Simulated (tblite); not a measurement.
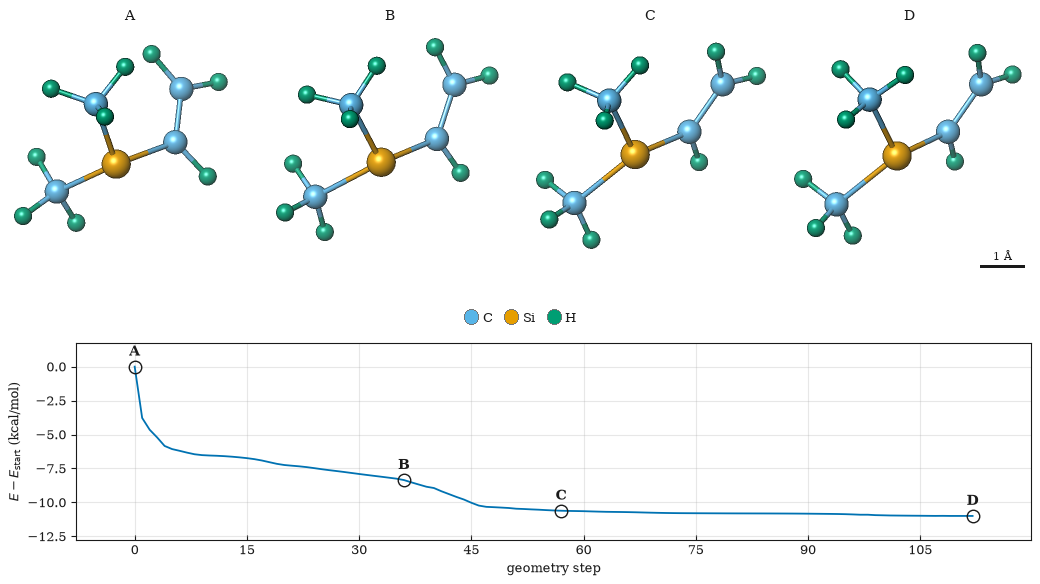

Frames of a relaxation of C4H9Si (multiplicity 2), marked on the history of the run. The picture is a ball-and-stick view, seen from a free direction.

Computed with GFN2-xTB geometry optimisation, gas phase in tblite 0.8.0. 

**What happens along the run?**

After 112 geometry steps the energy has fallen by 11.0 kcal/mol. The atom that moves furthest after the best rigid fit is an H atom (1.30 Å). Largest moves by element: H 1.30 Å, C 0.51 Å, Si 0.28 Å. Some distances before and after: C–Si 1.846 → 1.903 Å, C–H 1.127 → 1.088 Å, C–Si 1.827 → 1.851 Å, C–H 1.102 → 1.089 Å. Bond angles that change, for instance: C–Si–C 110.8° → 117.8°, C–Si–C 107.8° → 114.1°, C–C–H 116.1° → 122.1°. Among other motions, groups turn about C–Si by about 60°, C–Si by about 55°. From step 0 to 36: an H atom moves most (0.63 Å), energy −8.35 kcal/mol. From step 36 to 57: an H atom moves most (0.70 Å), energy −2.26 kcal/mol. From step 57 to 112: H atoms move most (0.49 Å), energy −0.38 kcal/mol.

Time and hardware: the GFN2-xTB geometry optimisation behind this (14 atoms in its input) took 0.49 s of wall time on one thread of Arm Neoverse V2, with a peak memory of 0.18 GiB. The host was shared, so the time is rough.
